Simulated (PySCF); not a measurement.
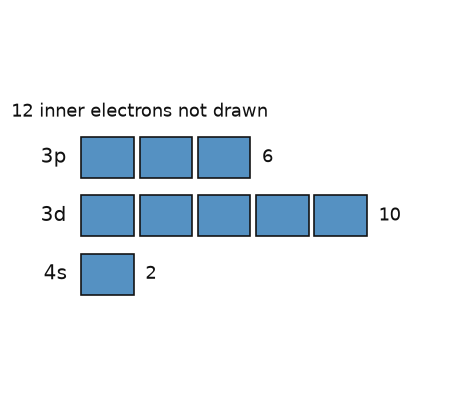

Fig. 1: The outer shells of the nominal configuration: a box for each of the 2l + 1 orbitals, shaded by the share of the shell that is filled, with the electron count at the right.

**Run report: As³⁺, atomic calculation**

- system: As³⁺, configuration 1s2 2s2 2p6 3s2 3p6 3d10 4s2, multiplicity 1.
- method: unrestricted LC-wPBE, x2c-TZVPPall, spin-free X2C-1e, Gaussian nucleus (PySCF)

### The input
```python
from pyscf import gto, scf, dft, mp, cc
import basis_set_exchange as bse
mol = gto.M(atom="As 0 0 0", charge=3, spin=0, symmetry="D2h",
            basis=gto.basis.parse(bse.get_basis("x2c-TZVPPall", elements=["As"], fmt="nwchem")),
            nucmod="G")
mf = dft.UKS(mol, xc="LC_WPBE").sfx2c1e()
mf.irrep_nelec = {'Ag': (6, 6), 'B1g': (1, 1), 'B2g': (1, 1), 'B3g': (1, 1), 'B1u': (2, 2), 'B2u': (2, 2), 'B3u': (2, 2)}
mf.kernel()
```

The script is an equivalent of what the driver set up; the driver started from orbitals of its own, so the log can be shorter than this script's would be, and it computed the properties (radii, ⟨L²⟩, response) afterwards. It held the occupations shell by shell, which the script's counts by irreducible representation don't always enforce.

Hardware: 1 CPU thread, shared host.

### Log (extracts)
```
damping factor = 0
level_shift factor = 0
DIIS = <class 'pyscf.scf.diis.CDIIS'>
diis_start_cycle = 1
diis_space = 10
diis_damp = 0
SCF conv_tol = 1e-09
SCF conv_tol_grad = None
number electrons alpha = 15  beta = 15
XC functionals = LC_WPBE
    O. A. Vydrov and G. E. Scuseria.,  J. Chem. Phys. 125, 234109 (2006)
cycle= 1 E= -2258.34380857861  delta_E= -0.00934  |g|= 0.156  |ddm|= 0.162
cycle= 2 E= -2258.34458805577  delta_E= -0.000779  |g|= 0.129  |ddm|= 0.11
cycle= 3 E= -2258.34632403705  delta_E= -0.00174  |g|= 0.00245  |ddm|= 0.0406
cycle= 4 E= -2258.34632560633  delta_E= -1.57e-06  |g|= 0.000119  |ddm|= 0.00527
cycle= 5 E= -2258.3463256091  delta_E= -2.77e-09  |g|= 2.25e-06  |ddm|= 0.000222
cycle= 6 E= -2258.34632560911  delta_E= -5e-12  |g|= 5.43e-08  |ddm|= 1.07e-05
converged SCF energy = -2258.34632560911  <S^2> = -2.1316282e-14  2S+1 = 1
```

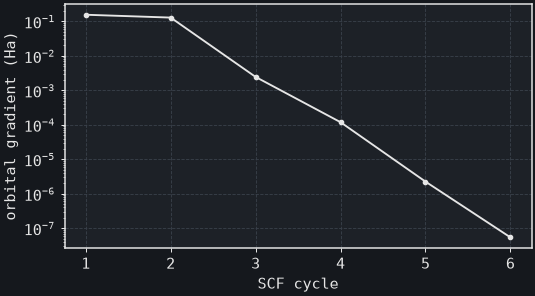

Fig. 2: Convergence: orbital gradient against the SCF cycle. The residual falls at every step. It goes from 0.16 to 5.4×10⁻⁸ in 6 steps.

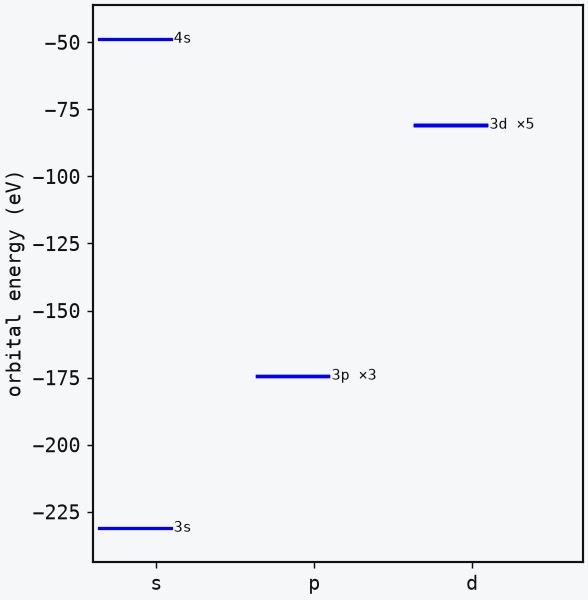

Fig. 3: Orbital energies of the mean field, from the top down to −231.0 eV, by angular momentum; ×n counts the orbitals under one label. The highest filled orbital is 4s at −48.7 eV, the lowest empty one p at −28.8 eV.

### Results in brief

```
      quantity                    value
       outcome                converged
  total energy       −2258.3463 hartree
SCF iterations                        6
      CPU time  1.1 s (integrals apart)
```
